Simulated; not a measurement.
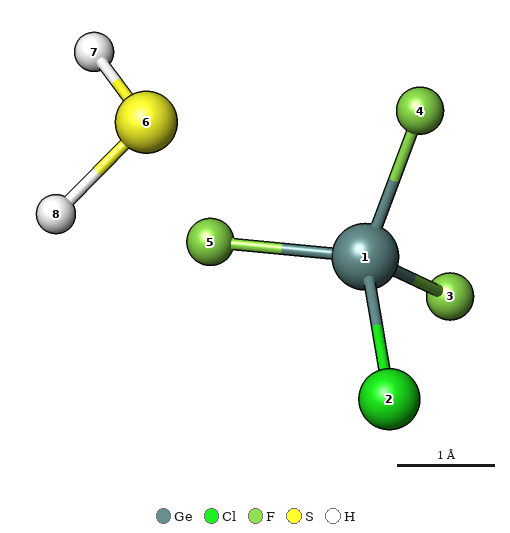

**Figure 1.** The structure as given in the input (ball-and-stick view, seen at a tilt; atoms are numbered from 1 in the order of the input). Sticks mark near contacts.

Nudged elastic band of GeH2SClF3

- system: GeH2SClF3
- method: RHF/def2-SVP

One setting was made poor on purpose. It belongs to a series of runs on one base structure; here: band between the two ends. Figures and captions count atoms from 1; the log counts them from 0 in places.

**Output**
```
Engine: dft, aarch64-unknown-linux-gnu
Functional definition: HF
  exchange = exact_x
  correlation = 0
1207 factors; integrals over basis functions are off by at most 3.2e-4 eV
mean field evaluation 1: about -87923.2621 eV, gradient 4.3e1 eV
mean field evaluation 2: about -87923.3184 eV, gradient 4.3e1 eV
mean field evaluation 4: about -87926.8960 eV, gradient 2.8e0 eV
mean field evaluation 8: about -87926.9285 eV, gradient 1.3e-4 eV
mean field -87926.92853337 eV, -3231.2550245884 hartree, gradient 2.5e-5 eV, S^2 0.000000; 0 other end points of the search recorded, 0 dependent functions left out
the calculation of the forces begins
reference -87926.92853337 eV, -3231.2550245884 hartree; 47, 47 occupied and 73, 73 virtual orbitals, 1207 factors
1205 factors; integrals over basis functions are off by at most 6.1e-4 eV
mean field evaluation 16: about -87926.7059 eV, gradient 8.9e-1 eV
mean field -87926.71520114 eV, -3231.2471847737 hartree, gradient 2.0e-5 eV, S^2 0.000000; 0 other end points of the search recorded, 0 dependent functions left out
[... from here on the field's lines of each further geometry are left out, up to the last ...]
NEB iter   1: max|band force component| = 9.595e1 eV/Å  barrier→ = 29.1585 eV  barrier← = 28.9452 eV  Δτ_max = 0.2000 Å  (175 SCF iters)
NEB iter   2: max|band force component| = 3.069e1 eV/Å  barrier→ = 8.2281 eV  barrier← = 8.0147 eV  Δτ_max = 0.2000 Å  (115 SCF iters)
NEB iter   3: max|band force component| = 1.864e1 eV/Å  barrier→ = 3.8764 eV  barrier← = 3.6631 eV  Δτ_max = 0.2000 Å  (108 SCF iters)
NEB iter   4: max|band force component| = 8.044e0 eV/Å  barrier→ = 2.5430 eV  barrier← = 2.3297 eV  Δτ_max = 0.1951 Å  (107 SCF iters)
NEB iter   5: max|band force component| = 4.159e0 eV/Å  barrier→ = 2.1575 eV  barrier← = 1.9442 eV  Δτ_max = 0.1174 Å  (106 SCF iters)
NEB iter   6: max|band force component| = 1.956e0 eV/Å  barrier→ = 1.8491 eV  barrier← = 1.6357 eV  Δτ_max = 0.1952 Å  (102 SCF iters)
NEB iter   7: max|band force component| = 1.435e0 eV/Å  barrier→ = 1.5786 eV  barrier← = 1.3652 eV  Δτ_max = 0.1997 Å  (102 SCF iters)
NEB iter   8: max|band force component| = 2.629e0 eV/Å  barrier→ = 1.2355 eV  barrier← = 1.0222 eV  Δτ_max = 0.1005 Å  (110 SCF iters)
NEB iter   9: max|band force component| = 8.704e-1 eV/Å  barrier→ = 1.1334 eV  barrier← = 0.9200 eV  Δτ_max = 0.2000 Å  (101 SCF iters)
NEB iter  10: max|band force component| = 1.139e0 eV/Å  barrier→ = 0.9695 eV  barrier← = 0.7562 eV  Δτ_max = 0.1000 Å  (102 SCF iters)
NEB iter  11: max|band force component| = 5.064e-1 eV/Å  barrier→ = 0.8721 eV  barrier← = 0.6588 eV  CI = image 2  Δτ_max = 0.1981 Å  (104 SCF iters)
NEB iter  12: max|band force component| = 8.882e-1 eV/Å  barrier→ = 1.0033 eV  barrier← = 0.7900 eV  CI = image 2  Δτ_max = 0.1014 Å  (101 SCF iters)
NEB iter  13: max|band force component| = 8.818e-1 eV/Å  barrier→ = 0.9804 eV  barrier← = 0.7670 eV  CI = image 2  Δτ_max = 0.0997 Å  (102 SCF iters)
NEB iter  14: max|band force component| = 8.640e-1 eV/Å  barrier→ = 0.9711 eV  barrier← = 0.7577 eV  CI = image 2  Δτ_max = 0.1012 Å  (104 SCF iters)
NEB iter  15: max|band force component| = 6.566e-1 eV/Å  barrier→ = 0.9956 eV  barrier← = 0.7822 eV  CI = image 2  Δτ_max = 0.2000 Å  (103 SCF iters)
NEB iter  16: max|band force component| = 1.637e0 eV/Å  barrier→ = 1.3977 eV  barrier← = 1.1844 eV  CI = image 2  Δτ_max = 0.0995 Å  (103 SCF iters)
NEB iter  17: max|band force component| = 1.904e0 eV/Å  barrier→ = 1.4382 eV  barrier← = 1.2249 eV  CI = image 2  Δτ_max = 0.1998 Å  (101 SCF iters)
NEB iter  18: max|band force component| = 1.782e0 eV/Å  barrier→ = 1.7839 eV  barrier← = 1.5705 eV  CI = image 2  Δτ_max = 0.2000 Å  (101 SCF iters)
NEB iter  19: max|band force component| = 1.302e0 eV/Å  barrier→ = 2.0842 eV  barrier← = 1.8709 eV  CI = image 2  Δτ_max = 0.2000 Å  (102 SCF iters)
NEB iter  20: max|band force component| = 1.006e0 eV/Å  barrier→ = 2.3053 eV  barrier← = 2.0920 eV  CI = image 2  Δτ_max = 0.2000 Å  (101 SCF iters)
NEB iter  21: max|band force component| = 6.350e0 eV/Å  barrier→ = 2.2748 eV  barrier← = 2.0615 eV  CI = image 2  Δτ_max = 0.1013 Å  (103 SCF iters)
NEB iter  22: max|band force component| = 5.968e-1 eV/Å  barrier→ = 2.2263 eV  barrier← = 2.0129 eV  CI = image 2  Δτ_max = 0.1496 Å  (104 SCF iters)
NEB iter  23: max|band force component| = 3.893e-1 eV/Å  barrier→ = 2.1937 eV  barrier← = 1.9804 eV  CI = image 2  Δτ_max = 0.1383 Å  (108 SCF iters)
NEB iter  24: max|band force component| = 2.350e-1 eV/Å  barrier→ = 2.1745 eV  barrier← = 1.9612 eV  CI = image 2  Δτ_max = 0.1269 Å  (105 SCF iters)
NEB iter  25: max|band force component| = 2.317e-1 eV/Å  barrier→ = 2.1585 eV  barrier← = 1.9452 eV  CI = image 2  Δτ_max = 0.0642 Å  (107 SCF iters)
NEB iter  26: max|band force component| = 2.600e-1 eV/Å  barrier→ = 2.1502 eV  barrier← = 1.9369 eV  CI = image 2  Δτ_max = 0.0325 Å  (107 SCF iters)
NEB iter  27: max|band force component| = 2.509e-1 eV/Å  barrier→ = 2.1432 eV  barrier← = 1.9299 eV  CI = image 2  Δτ_max = 0.0325 Å  (107 SCF iters)
NEB iter  28: max|band force component| = 2.271e-1 eV/Å  barrier→ = 2.1369 eV  barrier← = 1.9236 eV  CI = image 2  Δτ_max = 0.0325 Å  (107 SCF iters)
NEB iter  29: max|band force component| = 1.982e-1 eV/Å  barrier→ = 2.1315 eV  barrier← = 1.9182 eV  CI = image 2  Δτ_max = 0.0325 Å  (106 SCF iters)
NEB iter  30: max|band force component| = 1.508e-1 eV/Å  barrier→ = 2.1269 eV  barrier← = 1.9136 eV  CI = image 2  Δτ_max = 0.0325 Å  (105 SCF iters)
NEB iter  31: max|band force component| = 1.009e-1 eV/Å  barrier→ = 2.1233 eV  barrier← = 1.9100 eV  CI = image 2  Δτ_max = 0.0325 Å  (106 SCF iters)
NEB iter  32: max|band force component| = 1.134e-1 eV/Å  barrier→ = 2.1211 eV  barrier← = 1.9077 eV  CI = image 2  Δτ_max = 0.0324 Å  (109 SCF iters)
NEB iter  33: max|band force component| = 1.277e-1 eV/Å  barrier→ = 2.1201 eV  barrier← = 1.9067 eV  CI = image 2  Δτ_max = 0.0324 Å  (109 SCF iters)
NEB iter  34: max|band force component| = 1.102e-1 eV/Å  barrier→ = 2.1213 eV  barrier← = 1.9079 eV  CI = image 2  Δτ_max = 0.0324 Å  (108 SCF iters)
NEB iter  35: max|band force component| = 9.765e-2 eV/Å  barrier→ = 2.1197 eV  barrier← = 1.9063 eV  CI = image 2  Δτ_max = 0.0324 Å  (108 SCF iters)
NEB iter  36: max|band force component| = 6.516e-2 eV/Å  barrier→ = 2.1197 eV  barrier← = 1.9064 eV  CI = image 2  Δτ_max = 0.0326 Å  (110 SCF iters)
NEB iter  37: max|band force component| = 5.877e-2 eV/Å  barrier→ = 2.1196 eV  barrier← = 1.9063 eV  CI = image 2  Δτ_max = 0.0325 Å  (110 SCF iters)
NEB iter  38: max|band force component| = 6.497e-2 eV/Å  barrier→ = 2.1196 eV  barrier← = 1.9063 eV  CI = image 2  Δτ_max = 0.0326 Å  (110 SCF iters)
NEB iter  39: max|band force component| = 6.505e-2 eV/Å  barrier→ = 2.1196 eV  barrier← = 1.9062 eV  CI = image 2  Δτ_max = 0.0325 Å  (110 SCF iters)
NEB iter  40: max|band force component| = 6.628e-2 eV/Å  barrier→ = 2.1195 eV  barrier← = 1.9062 eV  CI = image 2  Δτ_max = 0.0325 Å  (111 SCF iters)
NEB iter  41: max|band force component| = 6.534e-2 eV/Å  barrier→ = 2.1195 eV  barrier← = 1.9062 eV  CI = image 2  Δτ_max = 0.0325 Å  (110 SCF iters)
NEB iter  42: max|band force component| = 6.487e-2 eV/Å  barrier→ = 2.1195 eV  barrier← = 1.9062 eV  CI = image 2  Δτ_max = 0.0651 Å  (110 SCF iters)
NEB iter  43: max|band force component| = 6.518e-2 eV/Å  barrier→ = 2.1195 eV  barrier← = 1.9062 eV  CI = image 2  Δτ_max = 0.1292 Å  (96 SCF iters)
NEB iter  44: max|band force component| = 6.390e-2 eV/Å  barrier→ = 2.1195 eV  barrier← = 1.9062 eV  CI = image 2  Δτ_max = 0.1300 Å  (96 SCF iters)
NEB iter  45: max|band force component| = 5.542e-2 eV/Å  barrier→ = 2.1195 eV  barrier← = 1.9062 eV  CI = image 2  Δτ_max = 0.0654 Å  (95 SCF iters)
NEB iter  46: max|band force component| = 5.048e-2 eV/Å  barrier→ = 2.1195 eV  barrier← = 1.9062 eV  CI = image 2  Δτ_max = 0.0326 Å  (97 SCF iters)
the calculation of the forces begins
reference -87926.75038299 eV, -3231.2484776831 hartree; 47, 47 occupied and 73, 73 virtual orbitals, 1205 factors
1211 factors; integrals over basis functions are off by at most 8.7e-4 eV
mean field -87924.80901007 eV, -3231.1771335438 hartree, gradient 3.6e-5 eV, S^2 0.000000; 1 other end points of the search recorded, 0 dependent functions left out
the calculation of the forces begins
reference -87924.80901007 eV, -3231.1771335438 hartree; 47, 47 occupied and 73, 73 virtual orbitals, 1211 factors
NEB iter  47: max|band force component| = 4.204e-2 eV/Å  barrier→ = 2.1195 eV  barrier← = 1.9062 eV  CI = image 2  Δτ_max = 0.0000 Å  (204 SCF iters)
```

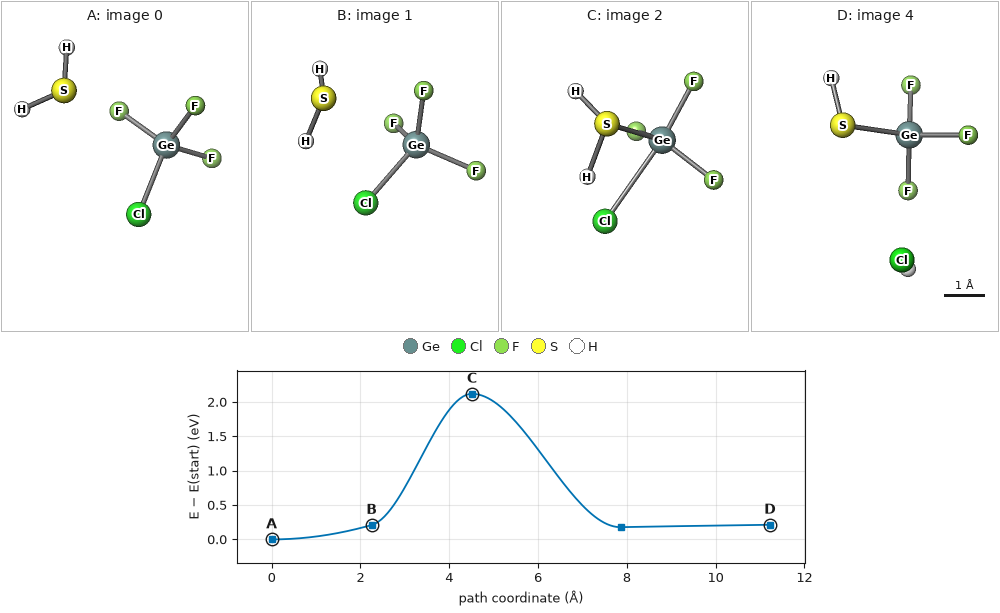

**Figure 2.** Images of the last band (counted from 0; ball-and-stick, seen at an oblique angle) above the energy along the path; the line is a cubic interpolation that uses the forces. The highest image is number 2, 2.120 eV above the start and 1.906 eV above the end (the climbing image); the end lies 0.213 eV above the start. The path is 11.23 Å long. The band converged in 47 iterations.

```
Total energy: -87924.80901007 eV, -3231.1771335438 hartree
Atom 0 at    -0.314959    -0.000948    -0.082133 Å, force     0.002176    -0.001073     0.000588 eV/Å
Atom 1 at    -0.026074    -1.024295     2.231560 Å, force     0.000479    -0.000338    -0.000539 eV/Å
Atom 2 at     1.113537     0.849017     0.212240 Å, force    -0.000991     0.001330     0.000326 eV/Å
Atom 3 at    -0.773840     0.766553    -1.543444 Å, force     0.000211    -0.000709     0.000085 eV/Å
Atom 4 at    -0.285225    -1.588877    -0.664108 Å, force    -0.001577     0.000296    -0.000637 eV/Å
Atom 5 at    -2.236088     0.644648     1.063072 Å, force     0.001037    -0.000420     0.000624 eV/Å
Atom 6 at    -3.032344    -0.261067     0.479643 Å, force     0.000133    -0.000267     0.000083 eV/Å
Atom 7 at    -1.495107    -0.257829     2.075468 Å, force    -0.001468     0.001181    -0.000529 eV/Å
Dipole moment:    -0.955271     0.133479     0.321441 e Å
this run last wrote the band of iteration 47 to [file]
```

**The last band as extended XYZ (Å, eV, eV/Å)**
```
8
Properties=species:S:1:pos:R:3:forces:R:3 image=0 energy=-87926.92853
Ge    0.4701    0.0651    0.0056    0.0115   0.0007   0.0010
Cl    0.8478    0.4209    2.0307    0.0033   0.0031  -0.0025
F     1.9285   -0.0945   -0.8293   -0.0032   0.0000   0.0041
F    -0.3624    1.3209   -0.7455   -0.0061  -0.0061   0.0013
F    -0.3703   -1.3737   -0.2524   -0.0054   0.0022   0.0004
S    -3.0991    0.1801    1.3248    0.0033  -0.0160   0.0119
H    -3.4185   -0.4491    0.1922   -0.0028   0.0024   0.0006
H    -3.0461   -0.9425    2.0460   -0.0006   0.0137  -0.0168
8
Properties=species:S:1:pos:R:3:forces:R:3 image=1 energy=-87926.71815
Ge    0.3783   -0.2024   -0.1312    0.0820  -0.0160   0.0234
Cl    0.2521   -0.5807    1.9275    0.0416   0.0451  -0.0524
F     1.8099    0.6283   -0.4333    0.1019  -0.0460  -0.1086
F    -0.8468    0.7048   -0.8415   -0.0066  -0.0032   0.1000
F     0.3626   -1.6765   -0.9469    0.1071  -0.0237  -0.0674
S    -3.2314    0.6396    1.4871   -0.1433   0.0075   0.0701
H    -3.2733   -0.2116    0.4605   -0.0388   0.0265   0.0025
H    -2.5015   -0.1743    2.2502   -0.1440   0.0098   0.0324
8
Properties=species:S:1:pos:R:3:forces:R:3 image=2 energy=-87924.80901
Ge   -0.3150   -0.0009   -0.0821    0.0022  -0.0011   0.0006
Cl   -0.0261   -1.0243    2.2316    0.0005  -0.0003  -0.0005
F     1.1135    0.8490    0.2122   -0.0010   0.0013   0.0003
F    -0.7738    0.7666   -1.5434    0.0002  -0.0007   0.0001
F    -0.2852   -1.5889   -0.6641   -0.0016   0.0003  -0.0006
S    -2.2361    0.6446    1.0631    0.0010  -0.0004   0.0006
H    -3.0323   -0.2611    0.4796    0.0001  -0.0003   0.0001
H    -1.4951   -0.2578    2.0755   -0.0015   0.0012  -0.0005
8
Properties=species:S:1:pos:R:3:forces:R:3 image=3 energy=-87926.75038
Ge   -0.7863    0.0752   -0.7733    0.0213   0.0047   0.0254
Cl   -0.7044   -0.7581    3.5001    0.0032   0.0213  -0.0054
F     0.3574    0.2024    0.4844   -0.0157   0.0331  -0.0467
F    -0.4958    1.3522   -1.8451   -0.0032  -0.0452   0.0398
F    -0.3432   -1.3247   -1.6156    0.0009   0.0233   0.0191
S    -2.8072    0.1028    0.0060    0.0135  -0.0048  -0.0023
H    -2.4378   -0.4089    1.1870   -0.0121   0.0069  -0.0048
H     0.1672   -0.1138    2.8286   -0.0079  -0.0393  -0.0251
8
Properties=species:S:1:pos:R:3:forces:R:3 image=4 energy=-87926.71520
Ge   -0.7816   -0.1520   -0.3264   -0.0099  -0.0117  -0.0168
Cl   -0.2317    0.7197    3.1898    0.0209  -0.0220  -0.0086
F     0.3466   -1.0599    0.5623   -0.0023   0.0041   0.0007
F    -0.0595    1.3654   -0.5122   -0.0011  -0.0015   0.0035
F    -0.8128   -0.8428   -1.8755    0.0050   0.0012  -0.0029
S    -2.7822   -0.1479    0.5101   -0.0122   0.0045   0.0177
H    -3.3322   -0.5706   -0.6338    0.0204   0.0026  -0.0023
H     0.6033   -0.1847    2.8582   -0.0208   0.0228   0.0087
```

The run was set up as follows.

**Input file**
```yaml
crystal:
  periodic: [false, false, false]
  atoms:
    - { symbol: Ge, position_ang: [0.470076, 0.065073, 0.005639] }
    - { symbol: Cl, position_ang: [0.847765, 0.420939, 2.030742] }
    - { symbol: F, position_ang: [1.928483, -0.094535, -0.829297] }
    - { symbol: F, position_ang: [-0.362375, 1.320909, -0.745487] }
    - { symbol: F, position_ang: [-0.370344, -1.373731, -0.252401] }
    - { symbol: S, position_ang: [-3.099131, 0.180124, 1.324815] }
    - { symbol: H, position_ang: [-3.418457, -0.449091, 0.192245] }
    - { symbol: H, position_ang: [-3.046117, -0.942487, 2.046042] }
basis:
  gaussian: { orbitals: def2-SVP }
hamiltonian:
  xc: hf
neb:
  order_check: false
  images: 3
  f_tol: 0.05
  max_iterations: 60
  climbing: true
  final_atoms:
    - { symbol: Ge, position_ang: [-0.78161619, -0.15198635, -0.32639274] }
    - { symbol: Cl, position_ang: [-0.23170298, 0.71970582, 3.18975197] }
    - { symbol: F, position_ang: [0.34656831, -1.05989934, 0.56231677] }
    - { symbol: F, position_ang: [-0.05948584, 1.36541942, -0.51221478] }
    - { symbol: F, position_ang: [-0.81285007, -0.84283149, -1.87553457] }
    - { symbol: S, position_ang: [-2.78215202, -0.14793298, 0.51006845] }
    - { symbol: H, position_ang: [-3.33215732, -0.57059668, -0.63384907] }
    - { symbol: H, position_ang: [0.60329609, -0.1846774, 2.85815197] }
  initial_path:
    images:
      - { positions_ang: [[0.470076, 0.065073, 0.005639], [0.847765, 0.420939, 2.030742], [1.928483, -0.094535, -0.829297], [-0.362375, 1.320909, -0.745487], [-0.370344, -1.373731, -0.252401], [-3.099131, 0.180124, 1.324815], [-3.418457, -0.449091, 0.192245], [-3.046117, -0.942487, 2.046042]] }
      - { positions_ang: [[0.23638065, 0.01806031, 0.00242786], [0.42564464, 0.2037816, 2.29995569], [1.75724683, -0.08684871, -0.69485158], [-0.55515648, 1.34111412, -0.65693101], [-0.59965468, -1.37648185, -0.4020695], [-2.75751306, 0.11378155, 1.06423654], [-3.30783707, -0.62826191, 0.10466248], [-2.24921083, -0.45794411, 2.05486752]] }
      - { positions_ang: [[0.0026853, -0.02895238, -0.00078328], [0.00352428, -0.01337581, 2.56916937], [1.58601066, -0.07916241, -0.56040615], [-0.74793796, 1.36131925, -0.56837503], [-0.82896536, -1.3792327, -0.55173799], [-2.41589512, 0.0474391, 0.80365808], [-3.19721714, -0.80743281, 0.01707997], [-1.45230466, 0.02659877, 2.06369304]] }
      - { positions_ang: [[-0.38946544, -0.09046936, -0.16358801], [-0.11408935, 0.35316501, 2.87946067], [0.96628949, -0.56953088, 0.00095531], [-0.4037119, 1.36336933, -0.5402949], [-0.82090771, -1.1110321, -1.21363628], [-2.59902357, -0.05024694, 0.65686327], [-3.26468723, -0.68901475, -0.30838455], [-0.42450428, -0.07903931, 2.4609225]] }
      - { positions_ang: [[-0.78161619, -0.15198635, -0.32639274], [-0.23170298, 0.71970582, 3.18975197], [0.34656831, -1.05989934, 0.56231677], [-0.05948584, 1.36541942, -0.51221478], [-0.81285007, -0.84283149, -1.87553457], [-2.78215202, -0.14793298, 0.51006845], [-3.33215732, -0.57059668, -0.63384907], [0.60329609, -0.1846774, 2.85815197]] }
```

Run as:
```bash
dft run input.yaml --threads 2 --pin off --max-ram 3072MiB --backend cpu --events-out ev --progress --plain --runs-dir out
```

**Results in brief**

```csv
quantity,value
outcome,converged
"highest image above the start",2.119 eV
"highest image above the end",1.906 eV
hardware,"2 threads of Arm Neoverse V1, 24 GiB of memory available, shared host"
wall time,5.4 min (CPU time 10 min)
peak memory,0.34 GiB
```

A deliberately poor setting: few images. Whether the highest image is a saddle point, and of what order, was not checked.
